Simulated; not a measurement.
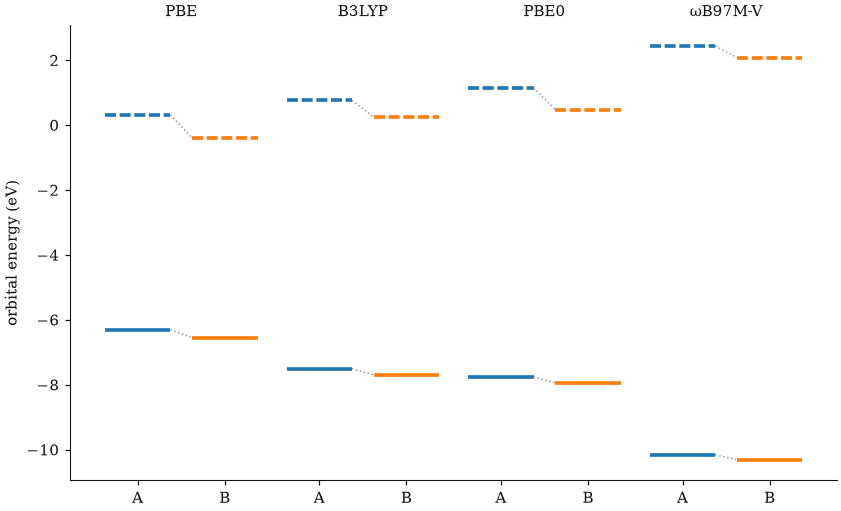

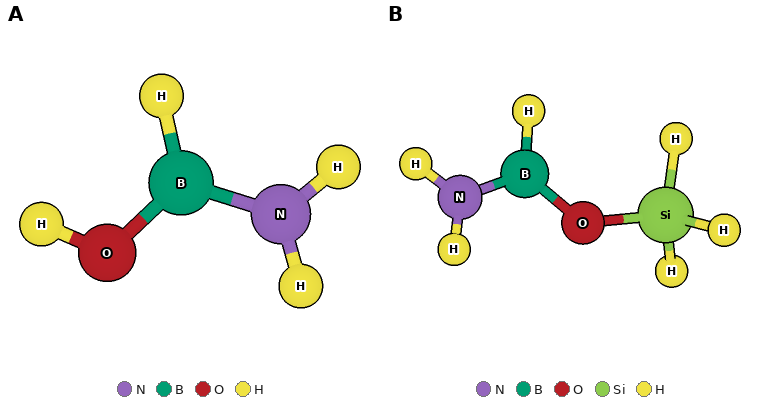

One change: A, BNH₄O (SMILES NBO), becomes B, BSiNH₆O (SMILES NBO[SiH3]). H on O is replaced by SiH₃. HOMO (solid) and LUMO (dashed) computed in def2-TZVPP at PBE0-D4/def2-TZVP geometries, both minima by their frequencies, gas phase. Empty levels above zero depend strongly on the basis.

Question: What does the change do to HOMO and LUMO?

Answer: PBE: the HOMO falls by 0.25 eV, the LUMO falls by 0.71 eV, and the separation goes from 6.62 to 6.16 eV. B3LYP: the HOMO falls by 0.19 eV, the LUMO falls by 0.51 eV, and the separation goes from 8.27 to 7.94 eV. PBE0: the HOMO falls by 0.19 eV, the LUMO falls by 0.67 eV, and the separation goes from 8.91 to 8.42 eV. ωB97M-V: the HOMO falls by 0.15 eV, the LUMO falls by 0.36 eV, and the separation goes from 12.60 to 12.39 eV.

Question: Do the functionals agree on the effect?

Answer: They agree on the direction for both levels; the HOMO shift lies between −0.25 and −0.15 eV and the LUMO shift between −0.71 and −0.36 eV, while the separations themselves differ by up to 6.2 eV between functionals.

Note: one conformer of each flexible molecule.
